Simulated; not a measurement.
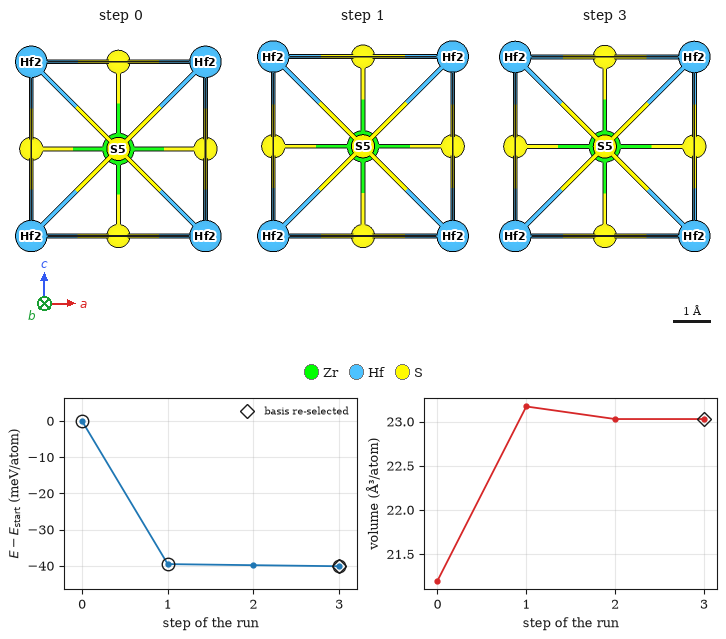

Frames of a relaxation of a crystal of HfZrS3 (a generated structure, set up in Pm-3m) (coarse preliminary run), marked on the history of the run. The picture is a ball-and-stick view of the cell of the calculation, seen along the b axis.

Level of theory: DFT PBE, scalar-relativistic, plane waves, PAW.

Input file:
```yaml
crystal:
  lattice:
    - [4.73250731, 0.0, 0.0]
    - [0.0, 4.73250731, 0.0]
    - [0.0, 0.0, 4.73250731]
  atoms:
    - { symbol: Zr, position: [0.5, 0.5, 0.5] }
    - { symbol: Hf, position: [0.0, 0.0, 0.0] }
    - { symbol: S, position: [0.0, 0.5, 0.5] }
    - { symbol: S, position: [0.5, 0.5, 0.0] }
    - { symbol: S, position: [0.5, 0.0, 0.5] }
basis:
  ecutwfc: 420
kpoints:
  mp_grid: { grid: [4, 4, 4] }
hamiltonian:
  xc: pbe
scf:
  occupations: { method: gaussian, width: 0.1 }
  lower_state_search: "off"
output:
  forces: true
  stress: true
  eigenvalues: true
relax:
  adjacent_minimum: "off"
  f_tol: 0.04
  max_steps: 70
  cell: { stress_tol: 0.4 }
```

Command:
```bash
dft run input.yaml --threads 1 --pin off --max-ram 2560MiB --backend cpu --events-out ev --progress --plain --runs-dir out
```

What happens along the run?

Answer. No atom moves by more than 0.005 Å relative to the cell. The drawn cell changes as follows: a = b = c 4.733 → 4.865 Å (+2.8 %); the volume changes by +8.6 %. Some distances before and after: Hf2–S3 3.346 → 3.440 Å, Zr1–S3 2.366 → 2.433 Å. The space group stays Pm-3m (No. 221). The energy falls by 40.1 meV per atom in 2 accepted moves (3 points after the start). All forces vanish by symmetry, so only the cell relaxes. Pressure: 7.72 GPa at the start and −0.08 GPa at the end. At 1 point the geometry stayed and the basis and grid were re-selected for the new cell (energy shift of 0.3 meV per atom at most each time). The run took 12 s on 1 thread of Arm Neoverse V1, on a shared host, peak memory 0.39 GiB. Energy changes below include the shifts from bases selected anew. From step 0 to 1: volume +9.3 %, energy −39.5 meV per atom. From step 1 to 3: volume −0.6 %, energy −0.6 meV per atom.

| step | E − E(0), meV/atom | pressure, GPa | volume, Å³/atom | note |
| --- | --- | --- | --- | --- |
| 0 | 0.00 | 7.72 | 21.198 |  |
| 1 | -39.51 | -0.55 | 23.172 |  |
| 2 | -39.81 | -0.08 | 23.029 |  |
| 3 | -40.10 | -0.08 | 23.029 | same geometry, new basis |
